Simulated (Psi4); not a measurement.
**M06/def2-TZVPP (density fitting, core potential) run of C6H2I2OS (SMILES O=C1C(I)=CC(=S)C=C1I)**

What is the energy change on altering one bond length of C6H2I2OS at M06/def2-TZVPP (density fitting, core potential)? 

Program for the calculation: Psi4 1.11.

2 further runs of the same task are left out: 1 that didn't finish, 1 set aside as unsound or not needed.

**1. Starting point**

C6H2I2OS: 12 atoms, total charge 0, spin state singlet. As SMILES, `O=C1C(I)=CC(=S)C=C1I`. The coordinates come from a GFN2-xTB relaxation.

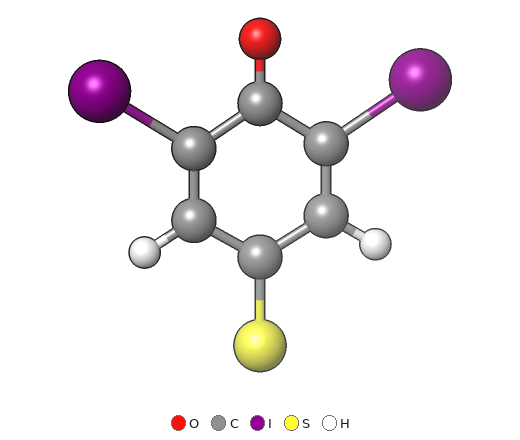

The structure, seen from a chosen angle (oxygen red, carbon grey, iodine purple, sulfur yellow, hydrogen white).

**2. The energy at M06/def2-TZVPP (density fitting, core potential)**

Contents of run.py:

```python
import psi4

psi4.set_memory('3300 MB')
psi4.set_num_threads(1)
psi4.core.set_output_file('output.dat', False)

geom = psi4.geometry("""
O      0.00000000     4.93955512     0.00000000
C      0.00000000     2.65319438     0.00000000
C      2.33141181     1.14224496     0.00000000
I      5.65094252     3.28784000     0.00000000
C      2.32812369    -1.40255473     0.00000000
C      0.00000000    -2.78201701     0.00000000
S      0.00000000    -5.91573094     0.00000000
C     -2.32812369    -1.40255473     0.00000000
C     -2.33141181     1.14224496     0.00000000
I     -5.65094252     3.28784000     0.00000000
H      4.06481979    -2.47501210     0.00000000
H     -4.06481979    -2.47501210     0.00000000
units au
no_reorient
no_com
""")

psi4.set_options({
    'basis': 'def2-TZVPP',
    'scf_type': 'mem_df',
})

result = psi4.energy("m06", molecule=geom)
print(f'm06 energy: {result:.10f} Eh')
```

Launch:

```
$ python run.py
```

output.dat:

```text
[...]
    !!!  WARNING: ECP capability is in beta. Please check occupations closely.  !!!
[...]
  Running in c2v symmetry.
[...]
  Nuclear repulsion =  848.849370327876500
[...]
  Multiplicity = 1
[...]
  Nalpha       = 56
  Nbeta        = 56
[...]
    Number of basis functions: 387
[...]
   @DF-RKS iter   1: -1297.75984142170660   -3.60876e+00   6.68529e-03 ADIIS/DIIS
[...]
   @DF-RKS iter  12: -1298.64825699810422   -3.00918e-08   3.10933e-07 DIIS
[...]
    Orbital Energies [Eh]
    ---------------------
    Doubly Occupied:
       1A1   -89.049491     2A1   -19.234415     3A1   -10.366669
       4A1   -10.335980     1B1   -10.320700     5A1   -10.320677
       2B1   -10.293517     6A1   -10.293498     7A1    -8.063420
       3B1    -6.870848     8A1    -6.870847     1B2    -5.979564
       9A1    -5.978453     4B1    -5.970020     5B1    -4.914632
      10A1    -4.914630     2B2    -4.900407     1A2    -4.900407
      11A1    -4.898630     6B1    -4.898630     7B1    -1.977902
      12A1    -1.977901     2A2    -1.974135     3B2    -1.974133
       8B1    -1.972821    13A1    -1.972820     4B2    -1.960715
       3A2    -1.960715     9B1    -1.960656    14A1    -1.960655
      15A1    -1.103564    16A1    -0.922321    10B1    -0.830466
      17A1    -0.825035    18A1    -0.727659    11B1    -0.725040
[...]
  @DF-RKS Final Energy: -1298.64825699810422
   => Energetics <=
    Nuclear Repulsion Energy =            848.8493703278764997
    One-Electron Energy =               -3688.8438350480032568
    Two-Electron Energy =                1624.3213476403543609
    DFT Exchange-Correlation Energy =     -82.9751399183316209
    Empirical Dispersion Energy =           0.0000000000000000
    VV10 Nonlocal Energy =                  0.0000000000000000
    Total Energy =                      -1298.6482569981042161
[...]
 Multipole Moments:
 ------------------------------------------------------------------------------------
     Multipole            Electronic (a.u.)      Nuclear  (a.u.)        Total (a.u.)
 ------------------------------------------------------------------------------------
 L = 1.  Multiply by 2.5417464519 to convert [e a0] to [Debye]
 Dipole X            :          0.0000000            0.0000000            0.0000000
 Dipole Y            :       -100.7397813          100.4100687           -0.3297126
 Dipole Z            :          0.0000000            0.0000000            0.0000000
 Magnitude           :                                                    0.3297126
[...]
```

On the terminal:

```text
m06 energy: -1298.6482569981 Eh
```

It took 92 s on 1 thread of Intel Xeon 6975P-C (Granite Rapids), shared host; peak memory 2.7 GiB.

**3. The distorted shape**

Contents of calc.in:

```
memory 3.3 GB

molecule {
  0 1
  O      0.00000000     7.22595365     0.00000000
  C      0.00000000     2.65319438     0.00000000
  C      2.33141181     1.14224496     0.00000000
  I      5.65094252     3.28784000     0.00000000
  C      2.32812369    -1.40255473     0.00000000
  C      0.00000000    -2.78201701     0.00000000
  S      0.00000000    -5.91573094     0.00000000
  C     -2.32812369    -1.40255473     0.00000000
  C     -2.33141181     1.14224496     0.00000000
  I     -5.65094252     3.28784000     0.00000000
  H      4.06481979    -2.47501210     0.00000000
  H     -4.06481979    -2.47501210     0.00000000
  units bohr
  no_reorient
  no_com
}

set globals {
  basis def2-TZVPP
  scf_type mem_df
}

e, wfn = energy("m06", return_wfn=True)
print_variables()
```

Launch:

```
$ psi4 -i calc.in -o calc.out -n 1
```

calc.out:

```text
[...]
    !!!  WARNING: ECP capability is in beta. Please check occupations closely.  !!!
[...]
  Running in c2v symmetry.
[...]
  Nuclear repulsion =  814.363785155615119
[...]
  Multiplicity = 1
[...]
  Nalpha       = 56
  Nbeta        = 56
[...]
    Number of basis functions: 387
[...]
   @DF-RKS iter   1: -1296.89284568767562   -3.52021e+00   7.53342e-03 DIIS/ADIIS
[...]
   @DF-RKS iter  16: -1298.33959978867347   -9.63728e-08   7.97658e-07 DIIS
[...]
    Orbital Energies [Eh]
    ---------------------
    Doubly Occupied:
       1A1   -89.084487     2A1   -19.224129     3A1   -10.363289
       4A1   -10.353594     1B1   -10.337045     5A1   -10.337020
       2B1   -10.313604     6A1   -10.313584     7A1    -8.097660
       3B1    -6.873980     8A1    -6.873980     1B2    -6.014988
       9A1    -6.012226     4B1    -6.003743     5B1    -4.917819
      10A1    -4.917817     2B2    -4.903805     1A2    -4.903805
      11A1    -4.901417     6B1    -4.901416     7B1    -1.981124
      12A1    -1.981123     2A2    -1.977555     3B2    -1.977554
       8B1    -1.975727    13A1    -1.975726     3A2    -1.963802
       4B2    -1.963802     9B1    -1.963703    14A1    -1.963702
      15A1    -0.943158    16A1    -0.854807    17A1    -0.844518
      10B1    -0.841618    18A1    -0.747462    11B1    -0.730054
[...]
  @DF-RKS Final Energy: -1298.33959978867347
   => Energetics <=
    Nuclear Repulsion Energy =            814.3637851556151190
    One-Electron Energy =               -3619.5308685014215371
    Two-Electron Energy =                1589.5647209147875856
    DFT Exchange-Correlation Energy =     -82.7372373576545783
    Empirical Dispersion Energy =           0.0000000000000000
    VV10 Nonlocal Energy =                  0.0000000000000000
    Total Energy =                      -1298.3395997886734676
[...]
 Multipole Moments:
 ------------------------------------------------------------------------------------
     Multipole            Electronic (a.u.)      Nuclear  (a.u.)        Total (a.u.)
 ------------------------------------------------------------------------------------
 L = 1.  Multiply by 2.5417464519 to convert [e a0] to [Debye]
 Dipole X            :          0.0000000            0.0000000            0.0000000
 Dipole Y            :       -120.7300924          118.7012569           -2.0288354
 Dipole Z            :          0.0000000            0.0000000            0.0000000
 Magnitude           :                                                    2.0288354
[...]
```

It took 1.8 min on 1 thread of Intel Xeon 6975P-C (Granite Rapids), shared host; peak memory 2.6 GiB.

**4. Results**

Level: M06/def2-TZVPP (density fitting, core potential).

```
                                                         quantity           value
                                        first shape: total energy  -1298.64826 Eh
                                       first shape: dipole moment          0.84 D
                                         first shape: HOMO energy        -7.16 eV
                                         first shape: LUMO energy        -4.32 eV
                                       first shape: HOMO–LUMO gap         2.84 eV
                                    distorted shape: total energy  -1298.33960 Eh
                                   distorted shape: dipole moment          5.16 D
                                     distorted shape: HOMO energy        -7.01 eV
                                     distorted shape: LUMO energy        -5.59 eV
                                   distorted shape: HOMO–LUMO gap         1.42 eV
energy change with the O1–C2 bond stretched from 1.210 to 2.420 Å        8.399 eV
```

What this shows: One bond (distorted shape) is far stretched, which a spin-restricted single reference describes badly; a broken-symmetry solution may lie lower. With the O1–C2 bond stretched from 1.210 to 2.420 Å the energy rises by 8.40 eV (194 kcal/mol). The first shape isn't relaxed at this level, so the change isn't measured from a minimum. A restricted reference can't describe the breaking bond well at this length.
